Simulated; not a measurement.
# Scatterers in a linear C chain, part 4 of 6

Which defect blocks the current most, and in which spin?

DFT RPBE, plane waves, PAW; relaxation of a chain's period (the session's first sound run).

So far, conductance of the junction (G₀): step 5 (transmission, 18 atoms, spin none, defect HH set into the …) 0.0267.

## 7. Relaxing the junction, 16 atoms, spin collinear, defect one C replaced by Cr

This step: DFT RPBE, plane waves, PAW; relaxation of a junction in a chain, ends held.

System of this step: linear C chain, one C replaced by Cr. The cell holds 16 atoms: 15 C and 1 Cr. Cell: a = 7.500 Å, b = 7.500 Å, c = 21.722 Å, α = 90.0°, β = 90.0°, γ = 90.0°. Regions: held atoms, 7 atoms (7 C); free atoms, 9 atoms (8 C and 1 Cr). Vacuum lies along a and b. The structure's axis is c.

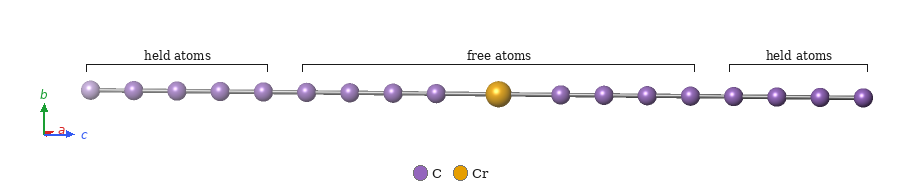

The cell of this step (carbon purple, chromium orange). Some periodic images of atoms are drawn too.

9 atoms at the defect are free to relax, while 7 stay where the perfect chain has them, so that the ends still repeat as a lead.

The input, input.yaml:

```yaml
crystal:
  lattice:
    - [7.5, 0.0, 0.0]
    - [0.0, 7.5, 0.0]
    - [0.0, 0.0, 21.7216434934]
  atoms:
    - { symbol: C, position: [0.5, 0.5, 0.0] }
    - { symbol: C, position: [0.5, 0.5, 0.059237125] }
    - { symbol: C, position: [0.5, 0.5, 0.118474251] }
    - { symbol: C, position: [0.5, 0.5, 0.177711376] }
    - { symbol: C, position: [0.5, 0.5, 0.236948501] }
    - { symbol: C, position: [0.5, 0.5, 0.296185627] }
    - { symbol: C, position: [0.5, 0.5, 0.355422752] }
    - { symbol: C, position: [0.5, 0.5, 0.414659877] }
    - { symbol: Cr, position: [0.5, 0.5, 0.5], spin: 5.0 }
    - { symbol: C, position: [0.5, 0.5, 0.585340123] }
    - { symbol: C, position: [0.5, 0.5, 0.644577248] }
    - { symbol: C, position: [0.5, 0.5, 0.703814373] }
    - { symbol: C, position: [0.5, 0.5, 0.763051499] }
    - { symbol: C, position: [0.5, 0.5, 0.822288624] }
    - { symbol: C, position: [0.5, 0.5, 0.881525749] }
    - { symbol: C, position: [0.5, 0.5, 0.940762875] }
magnetization:
  spin_polarized: true
kpoints:
  mp_grid: { grid: [1, 1, 3] }
scf:
  occupations: { method: fermi_dirac, width: 0.05 }
hamiltonian:
  xc: rpbe
relax:
  constraints: [{ sites: [0, 1, 2, 3, 13, 14, 15] }]
  f_tol: 0.03
  max_steps: 40
```

Started as:

```
$ dft run input.yaml --threads 4 --pin off --max-ram 8192MiB --backend cpu --events-out ev --progress --plain --runs-dir out
```

Numbers of over 12 decimals in the logs are rounded to 6 here.

What it wrote:

```text
[...]
Crystal: 16 atoms, lattice volume = 1221.842 Å³
Basis set: ecut = 420 eV, 23921 PW (Γ), exchange–correlation on 108×108×300 points (8 copies of the dense FFT grid, shifted against one another)
Bands: 56, of which v1, the nominal top of the filled ones, is band 37 counted from 1 (36 counted from 0)
Symmetry: 16 space group operations
[...]
k-points: 2 of 3
[...]
Starting moments: Σ|m| = 5 μB on 1 of 16 sites
[...]
SCF iter   1: F=—  HF=-7161.742151 eV  |F-HF|=—  |Δ(HF+E_count)|=         —  Δρ=3.64e-2 (↑3.64e-2 ↓2.67e-2)  dr2=5.35e1  dr2_m=2.53e0  M=2.076 μB ∫|m|=4.223 μB  β_m=0.30  ethr=3.10e-3  ⟨swp⟩=6.8  Hψ=1086  notcnv=0  defer=4
[...]
spin=Collinear: Resta preconditioning applied to the charge; magnetization (m = ρ↑ − ρ↓) channel mixes plain (no charge-response kernel on spin).
SCF iter   2: F=—  HF=-7154.695912 eV  |F-HF|=—  |Δ(HF+E_count)|=    7.05e0  Δρ=2.00e-2 (↑2.00e-2 ↓1.76e-2)  dr2=3.85e1  dr2_m=2.00e-1  M=4.008 μB ∫|m|=5.239 μB  β_m=0.29  ethr=3.10e-3  ⟨swp⟩=4.0  Hψ=557  notcnv=0  defer=43
[...]
SCF iter  15: F=-7149.361751 eV  HF=-7149.361760 eV  |F-HF|=8.90e-6  |Δ(HF+E_count)|=   2.81e-6  Δρ=1.14e-5 (↑1.14e-5 ↓5.14e-6)  dr2=9.41e-6  dr2_m=3.99e-7  M=3.859 μB ∫|m|=5.110 μB  ethr=2.51e-8  ⟨swp⟩=3.0  Hψ=654  notcnv=0
SCF 1 converged in 15 iterations: F = -7149.361751 eV  dr2 = 9.41e-6
[...]
relax step   1: F+E_penalty+E_count = -7149.36175116 eV  Δ(F+E_penalty+E_count) = +0.000e0 eV  max|allowed force component| = 2.382e0 eV/Å  Δτ_max = 0.0000 Å  (15 SCF iters, dr2 threshold 2.25e-5 eV, accepted)
[...]
Starting moments: Σ|m| = 5 μB on 1 of 16 sites; this step starts from the density that it was given
[...]
SCF iter   8: F=-7149.489674 eV  HF=-7149.489706 eV  |F-HF|=3.13e-5  |Δ(HF+E_count)|=   3.77e-6  Δρ=3.92e-5 (↑3.92e-5 ↓1.10e-5)  dr2=3.65e-5  dr2_m=4.15e-6  M=3.920 μB ∫|m|=5.209 μB  ethr=5.61e-8  ⟨swp⟩=1.5  Hψ=622  notcnv=0
SCF 2 converged in 8 iterations: F = -7149.489674 eV  dr2 = 3.65e-5
relax step   2: F+E_penalty+E_count = -7149.48967424 eV  Δ(F+E_penalty+E_count) = -1.279e-1 eV  max|allowed force component| = 1.101e0 eV/Å  Δτ_max = 0.0341 Å  (8 SCF iters, dr2 threshold 1.00e-4 eV, accepted)
SCF iter   1: F=—  HF=-7149.521662 eV  |F-HF|=—  |Δ(HF+E_count)|=         —  Δρ=1.29e-3 (↑1.29e-3 ↓1.05e-3)  dr2=3.67e-2  dr2_m=6.53e-3  M=3.951 μB ∫|m|=5.318 μB  β_m=0.65  ethr=2.75e-4  ⟨swp⟩=4.5  Hψ=530  notcnv=0  defer=43
[...]
SCF iter   8: F=-7149.513595 eV  HF=-7149.513621 eV  |F-HF|=2.56e-5  |Δ(HF+E_count)|=   8.41e-6  Δρ=2.95e-5 (↑2.95e-5 ↓8.12e-6)  dr2=2.86e-5  dr2_m=2.61e-6  M=3.943 μB ∫|m|=5.280 μB  ethr=1.73e-8  ⟨swp⟩=2.0  Hψ=714  notcnv=0
SCF 3 converged in 8 iterations: F = -7149.513595 eV  dr2 = 2.86e-5
relax step   3: F+E_penalty+E_count = -7149.51359517 eV  Δ(F+E_penalty+E_count) = -2.392e-2 eV  max|allowed force component| = 2.150e-1 eV/Å  Δτ_max = 0.0219 Å  (8 SCF iters, dr2 threshold 7.58e-5 eV, accepted)
[...]
relax step   4: F+E_penalty+E_count = -7149.51426341 eV  Δ(F+E_penalty+E_count) = -6.682e-4 eV  max|allowed force component| = 5.659e-2 eV/Å  Δτ_max = 0.0023 Å  (8 SCF iters, dr2 threshold 2.89e-6 eV, accepted)
SCF iter   1: F=—  HF=-7149.514747 eV  |F-HF|=—  |Δ(HF+E_count)|=         —  Δρ=3.89e-5 (↑3.87e-5 ↓3.89e-5)  dr2=6.45e-5  dr2_m=1.03e-7  M=3.945 μB ∫|m|=5.268 μB  β_m=0.65  ethr=1.63e-6  ⟨swp⟩=4.0  Hψ=389  notcnv=0  defer=43
[...]
SCF iter   7: F=-7149.514322 eV  HF=-7149.514322 eV  |F-HF|=1.67e-8  |Δ(HF+E_count)|=   1.68e-8  Δρ=8.06e-7 (↑6.29e-7 ↓8.06e-7)  dr2=2.24e-8  dr2_m=2.64e-9  M=3.945 μB ∫|m|=5.267 μB  ethr=7.53e-11  ⟨swp⟩=2.0  Hψ=720  notcnv=0
SCF 5 converged in 7 iterations: F = -7149.514322 eV  dr2 = 2.24e-8
relax step   5: F+E_penalty+E_count = -7149.51432238 eV  Δ(F+E_penalty+E_count) = -5.897e-5 eV  max|allowed force component| = 3.406e-4 eV/Å  Δτ_max = 0.0009 Å  (7 SCF iters, accepted)
SCF converged after 7 iterations
Magnetization: 3.9447 μB (38.9724 up, 35.0276 down)
Absolute magnetization: 5.2668 μB (∫|ρ↑−ρ↓|, with the PAW one-centre terms)
[...]
Per-site moments (μB) at R_I (Å): [(0.019066, 0.530775), (-0.020407, 0.530775), (0.019101, 0.530775), (-0.021424, 0.528079), (0.017875, 0.518674), (-0.023393, 0.518674), (0.020752, 0.519678), (-0.052030, 0.519678), (2.783679, 0.787185), (-0.052030, 0.519678), (0.020752, 0.519678), (-0.023393, 0.518674), (0.017875, 0.518674), (-0.021424, 0.528079), (0.019101, 0.530775), (-0.020407, 0.530775)]
Free energy (F): -7149.514322 eV
[...]
Internal energy: -7149.454229 eV  (E = F + TS)
E sigma→0 (E₀):  -7149.484276 eV
Entropy (-TS):   -0.060093 eV (-3.756 meV/atom)
Fermi energy:    -3.700185 eV
[...]
--- Forces (eV/Å), atoms counted from 1 ---
  atom   1  C      0.00000000     0.00000000     0.00000000
  atom   2  C      0.00000000     0.00000000    -0.30517812
  atom   3  C      0.00000000     0.00000000     0.65142666
  atom   4  C      0.00000000     0.00000000    -1.64736287
  atom   5  C      0.00000000     0.00000000     0.00003009
  atom   6  C      0.00000000     0.00000000    -0.00002013
  atom   7  C      0.00000000     0.00000000     0.00014926
  atom   8  C      0.00000000     0.00000000    -0.00034061
  atom   9  Cr     0.00000000     0.00000000     0.00000000
  atom  10  C      0.00000000     0.00000000     0.00034061
  atom  11  C      0.00000000     0.00000000    -0.00014926
  atom  12  C      0.00000000     0.00000000     0.00002013
  atom  13  C      0.00000000     0.00000000    -0.00003009
  atom  14  C      0.00000000     0.00000000     1.64736287
  atom  15  C      0.00000000     0.00000000    -0.65142666
  atom  16  C      0.00000000     0.00000000     0.30517812
  max |Σ_I F_I| component: 1.26e-29 eV/Å
--- Relaxed structure (5 steps of the walk, 5 accepted, 0 SCFs on fresh bases) ---
  F+E_penalty+E_count = -7149.51432238 eV   max|allowed force component| = 3.406e-4 eV/Å
  atoms:
    - { symbol: C, position: [0.5, 0.5, 0.0] }
    - { symbol: C, position: [0.5, 0.5, 0.059237] }
    - { symbol: C, position: [0.5, 0.5, 0.118474] }
    - { symbol: C, position: [0.5, 0.5, 0.177711376] }
    - { symbol: C, position: [0.5, 0.5, 0.236648] }
    - { symbol: C, position: [0.5, 0.5, 0.294534] }
    - { symbol: C, position: [0.5, 0.5, 0.354148] }
    - { symbol: C, position: [0.5, 0.5, 0.412146] }
    - { symbol: Cr, position: [0.5, 0.5, 0.5] }
    - { symbol: C, position: [0.5, 0.5, 0.587854] }
    - { symbol: C, position: [0.5, 0.5, 0.645852] }
    - { symbol: C, position: [0.5, 0.5, 0.705466] }
    - { symbol: C, position: [0.5, 0.5, 0.763352] }
    - { symbol: C, position: [0.5, 0.5, 0.822288624] }
    - { symbol: C, position: [0.5, 0.5, 0.881526] }
    - { symbol: C, position: [0.5, 0.5, 0.940762875] }
```

It took 33 s on 4 threads of Arm Neoverse V1, shared host; peak memory 1.8 GiB.

The steps of the relaxation:

```csv
step,energy less that of the first step (eV),largest force component (eV/Å)
1,0.0000,2.3824
2,-0.1279,1.1009
3,-0.1518,0.2150
4,-0.1525,0.0566
5,-0.1526,0.0003
```

The run keeps the 16 symmetry operations that it works with, so distortions that break them were not tested.

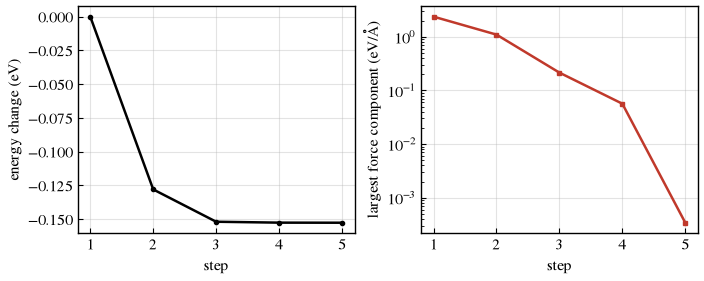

Energy and largest force along the relaxation.

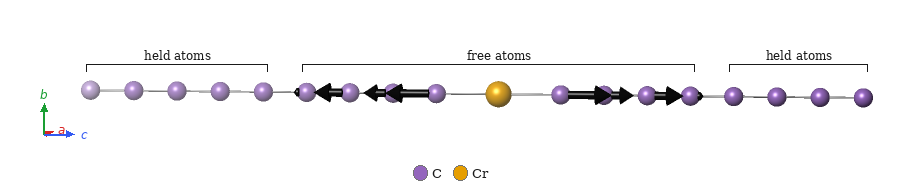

Displacements in the relaxation, exaggerated; the longest in the cell stands for 0.05 Å. Some periodic images of atoms are drawn too.

The atoms that moved most (Å):

```csv
atom,dx,dy,dz,length
C8,0.000,0.000,-0.055,0.055
C10,0.000,0.000,0.055,0.055
C12,0.000,0.000,0.036,0.036
C6,0.000,0.000,-0.036,0.036
C7,0.000,0.000,-0.028,0.028
C11,0.000,0.000,0.028,0.028
C13,0.000,0.000,0.007,0.007
C5,0.000,0.000,-0.007,0.007
```

Numbers from this step:

- energy at zero smearing: -7149.4843 eV
- total moment: 3.945 μB
- absolute moment: 5.267 μB

Site moment by atom:

```
atom  site moment (μB)
  C1              0.02
  C2             -0.02
  C3              0.02
  C4             -0.02
  C5              0.02
  C6             -0.02
  C7              0.02
  C8             -0.05
 Cr9              2.78
 C10             -0.05
 C11              0.02
 C12             -0.02
 C13              0.02
 C14             -0.02
 C15              0.02
 C16             -0.02
```

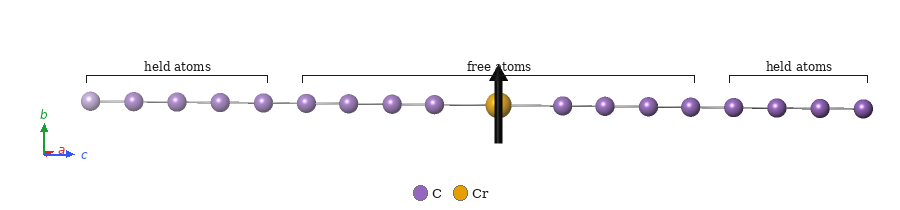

Site moment as arrows, the longest 2.78 μB. Up and down stand for the sign. Arrows give size and sign along the axis of quantisation, drawn up and down the page. Some periodic images of atoms are drawn too.

The largest force component on a free atom ends at 0.000 eV/Å, under the limit of 0.03. Cr ends nearest to C at 1.91 Å and C at 1.91 Å; its sphere holds +2.78 μB.

## 8. Transmission between the leads, 16 atoms, spin collinear, defect one C replaced by Cr

This step: DFT RPBE, plane waves, PAW; transmission of a junction in a chain.

The transmission is computed for this geometry, now with spin, unlike the transmission run before, since moments are present or seeded here.

The input, input.yaml:

```yaml
crystal:
  lattice:
    - [7.5, 0.0, 0.0]
    - [0.0, 7.5, 0.0]
    - [0.0, 0.0, 21.7216434934]
  atoms:
    - { symbol: C, position: [0.5, 0.5, 0.0] }
    - { symbol: C, position: [0.5, 0.5, 0.059237125] }
    - { symbol: C, position: [0.5, 0.5, 0.118474251] }
    - { symbol: C, position: [0.5, 0.5, 0.177711376] }
    - { symbol: C, position: [0.5, 0.5, 0.2366475961] }
    - { symbol: C, position: [0.5, 0.5, 0.2945342103] }
    - { symbol: C, position: [0.5, 0.5, 0.3541476094] }
    - { symbol: C, position: [0.5, 0.5, 0.4121462337], spin: -0.05 }
    - { symbol: Cr, position: [0.5, 0.5, 0.5], spin: 2.78 }
    - { symbol: C, position: [0.5, 0.5, 0.5878537663], spin: -0.05 }
    - { symbol: C, position: [0.5, 0.5, 0.6458523906] }
    - { symbol: C, position: [0.5, 0.5, 0.7054657897] }
    - { symbol: C, position: [0.5, 0.5, 0.7633524039] }
    - { symbol: C, position: [0.5, 0.5, 0.822288624] }
    - { symbol: C, position: [0.5, 0.5, 0.881525749] }
    - { symbol: C, position: [0.5, 0.5, 0.940762875] }
magnetization:
  spin_polarized: true
kpoints:
  mp_grid: { grid: [1, 1, 6] }
scf:
  occupations: { method: fermi_dirac, width: 0.05 }
hamiltonian:
  xc: rpbe
output:
  transmission:
    e_range: [-2, 2]
    de: 0.035
    kmesh: [1, 1]
    reduced_basis: true
    leads: [[15, 0]]
  dos: { projected: true, e_range: [-4, 3] }
  write_potential: true
  write_density: true
  volumetric_format: npy
```

What it wrote:

```text
[...]
Crystal: 16 atoms, lattice volume = 1221.842 Å³
Basis set: ecut = 420 eV, 23921 PW (Γ)
Bands: 55, of which v1, the nominal top of the filled ones, is band 37 counted from 1 (36 counted from 0)
Symmetry: 16 space group operations
[...]
k-points: 4 of 6
[...]
Starting moments: Σ|m| = 2.88 μB on 3 of 16 sites
[...]
SCF iter   1: F=—  HF=-7152.609330 eV  |F-HF|=—  |Δ(HF+E_count)|=         —  Δρ=3.22e-2 (↑3.22e-2 ↓3.07e-2)  dr2=9.53e1  dr2_m=1.40e-1  M=2.016 μB ∫|m|=3.142 μB  β_m=0.30  ethr=3.10e-3  ⟨swp⟩=5.9  Hψ=2032  notcnv=0  defer=21
[...]
SCF iter  18: F=-7149.498005 eV  HF=-7149.498006 eV  |F-HF|=8.72e-8  |Δ(HF+E_count)|=   1.81e-8  Δρ=1.50e-6 (↑1.50e-6 ↓3.85e-7)  dr2=9.06e-8  dr2_m=6.24e-9  M=3.773 μB ∫|m|=5.532 μB  ethr=7.78e-11  ⟨swp⟩=29.5  Hψ=3673  notcnv=0
SCF 1 converged in 18 iterations: F = -7149.498005 eV  dr2 = 9.06e-8
[...]
transmission: 56 of 336 steps passed
transmission: 84 of 336 steps passed
[...]
transmission: 336 of 336 steps passed
[...]
SCF converged after 18 iterations
Magnetization: 3.7729 μB (38.8865 up, 35.1135 down)
Absolute magnetization: 5.5324 μB (∫|ρ↑−ρ↓|, with the PAW one-centre terms)
[...]
Per-site moments (μB) at R_I (Å): [(0.024295, 0.530775), (-0.030487, 0.530775), (0.024211, 0.530775), (-0.031505, 0.528079), (0.022213, 0.518674), (-0.032692, 0.518674), (0.024417, 0.519678), (-0.060173, 0.519678), (2.782093, 0.787185), (-0.060173, 0.519678), (0.024417, 0.519678), (-0.032692, 0.518674), (0.022213, 0.518674), (-0.031505, 0.528079), (0.024211, 0.530775), (-0.030487, 0.530775)]
Free energy (F): -7149.498005 eV
[...]
Internal energy: -7149.427236 eV  (E = F + TS)
E sigma→0 (E₀):  -7149.462620 eV
Entropy (-TS):   -0.070770 eV (-4.423 meV/atom)
Fermi energy:    -3.717699 eV
[...]
--- Band table (eV; the first three rows and the last of 8) ---
  k-point 0 ↑: bands = [... 33 lower, -4.7231, -4.4769, -4.4769, -4.1024, -4.0997, -3.8728, -2.7785, -2.7785, ... 14 higher]
  k-point 1 ↑: bands = [... 33 lower, -4.8964, -4.2797, -4.2797, -4.1024, -4.0997, -3.8728, -2.9538, -2.9538, ... 14 higher]
  k-point 2 ↑: bands = [... 33 lower, -5.1071, -4.1024, -4.0997, -3.9898, -3.9898, -3.8728, -3.2554, -3.2554, ... 14 higher]
  k-point 3 ↓: bands = [... 33 lower, -4.8856, -3.6354, -3.6354, -2.5359, -2.5359, -1.5311, -0.7160, -0.7160, ... 14 higher]
--- Transmission ---
  basis      : 497 plane waves across, 28 finite elements along
  points     : 1, standing for a mesh of 1 x 1
[...]
filled         : 53.1 meV under the level at which it is neutral
    channels       : 2.000000e0 up, 2.000000e0 down
[...]
junction   : crystal 0 to crystal 0, 0.11 to 20.55 Å
    transmission   : 1.650445e0 up, 1.187113e-1 down
    error estimate : 1.446318e-4 up, 2.573714e-5 down from the reduction of the transverse basis, at the most 1.740518e-4 at -0.565000 eV
    conductance    : 1.2157e14 S/m² at 300 K (1.2154e14 on every other energy)
[...]
resistance     : 1.5390e-3 Ω µm² beyond half of each lead's own
```

It took 51 s on 4 threads; peak memory 2.2 GiB; 3.1 min of CPU time.

This step gave:

* energy at zero smearing: -7149.4626 eV
* total moment: 3.773 μB
* absolute moment: 5.532 μB
* transmission at the energy nearest the Fermi level, spin up: 1.650
* transmission at the energy nearest the Fermi level, spin down: 0.1187
* channels at the energy nearest the Fermi level, spin up: 2
* channels at the energy nearest the Fermi level, spin down: 2
* step of the lead's Hamiltonian: 60.6 meV
* conductance of the junction: 0.8826 G₀

Transmission against energy, zero at the Fermi level:

```
energy (eV)  spin up  spin down
     -2.000    0.437     0.0313
     -1.790    0.562     0.0381
     -1.615    0.686     0.0457
     -1.405    0.874     0.0574
     -1.195     1.13     0.0715
     -0.985     1.45     0.0860
     -0.810     1.73     0.0965
     -0.600     1.96      0.106
     -0.495     2.00      0.109
     -0.390     1.98      0.111
     -0.215     1.85      0.115
     -0.005     1.65      0.119
      0.205     1.47      0.125
      0.415     1.33      0.137
      0.590     1.24      0.153
      0.800     1.17      0.183
      1.010     1.12      0.230
      1.185     1.08      0.289
      1.395     1.05      0.394
      1.605     1.02      0.551
      1.815    1.000      0.773
```

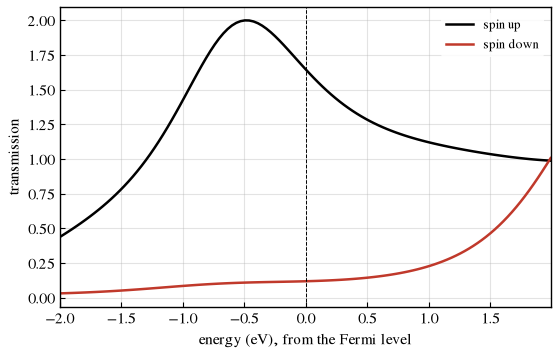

Transmission, plotted against energy.

Table of open channels of the lead by energy, zero at the Fermi level:

```csv
energy (eV),spin up,spin down
-2.0000,2,2
-1.7550,2,2
-1.5100,2,2
-1.2650,2,2
-0.9850,2,2
-0.7400,2,2
-0.4950,2,2
-0.2500,2,2
-0.0050,2,2
0.2400,2,2
0.4850,2,2
0.7650,2,2
1.0100,2,2
1.2550,2,2
1.5000,2,2
1.7450,2,2
```

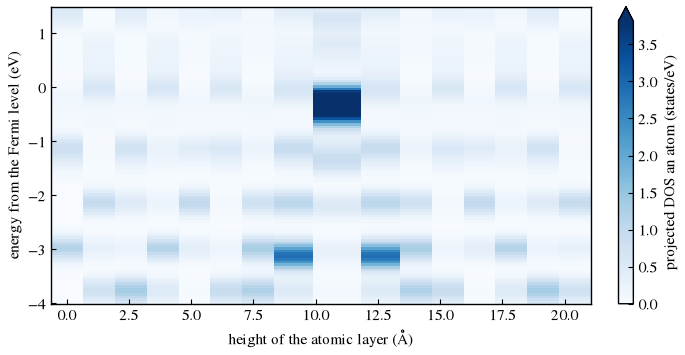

Projected DOS an atom over height of the atomic layer and energy from the Fermi level. Layers: C C C C C C C C Cr C C C C C C C (hydrogen named only where alone); broadened by a Gaussian of 0.15 eV, since few k-points sample the long cell.

The conductance is 0.883 G₀, with 2 spin-up and 2 spin-down channels open in the lead. The lead's Hamiltonian steps by 60.6 meV, which the program calls too much for a lead.

(Part 4 of 6 ends here.)

[Logs are printed without paths, hosts, clocks, repeated set-up lines and the standing remarks that a program may print on its own settings, such as how far it seeks lower states.]

[Hosts, paths, dates, database ids (printed as entryN), source tags and the programs' standing remarks are cut or masked in the printed files.]
